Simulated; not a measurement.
# Density of states of amorphous Ga₂O₃ by PBEsol, PBE, r²SCAN and HSE06

Amorphous Ga₂O₃. The cell has 80 atoms. It was melted and quenched with a machine-learned potential, then relaxed with PBE. The same atoms were then run with PBEsol, PBE, r²SCAN and HSE06, each at the Γ point alone. Each curve has its zero at its own highest filled level.

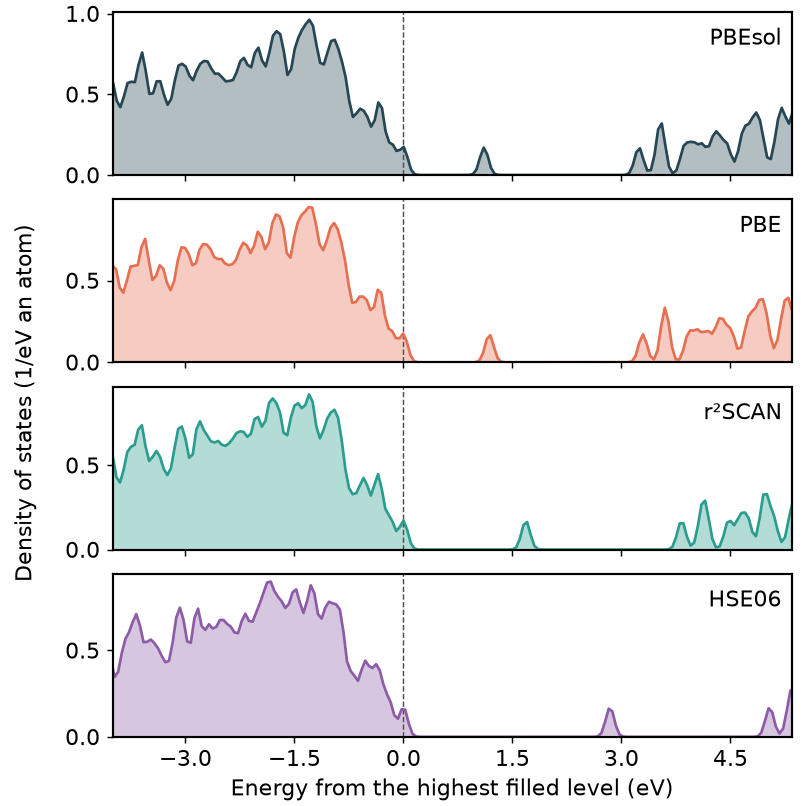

| functional | gap (eV) |
| --- | --- |
| PBEsol | 1.11 |
| PBE | 1.18 |
| r²SCAN | 1.68 |
| HSE06 | 2.84 |

The lone PBEsol peak at 1.1 eV is a single level: the Γ point catches only the bottom of that band here and with the other functionals, and more k-points would fill the empty stretch above it. From PBEsol to HSE06 the gap grows by 1.73 eV, from 1.11 to 2.84 eV.

Values given without a source come from calculations.

Run times and hardware (SCF and DOS, Ga2O3, 80 atoms, k-mesh 1×1×1), all on 4 threads of Arm Neoverse N1, shared host:

| level | cutoff | wall time |
| --- | --- | --- |
| PBE | 420 eV | 41 s |
| HSE06 | 420 eV | 10 min |
| r2SCAN | 500 eV | 81 s |
| PBEsol | 420 eV | 37 s |
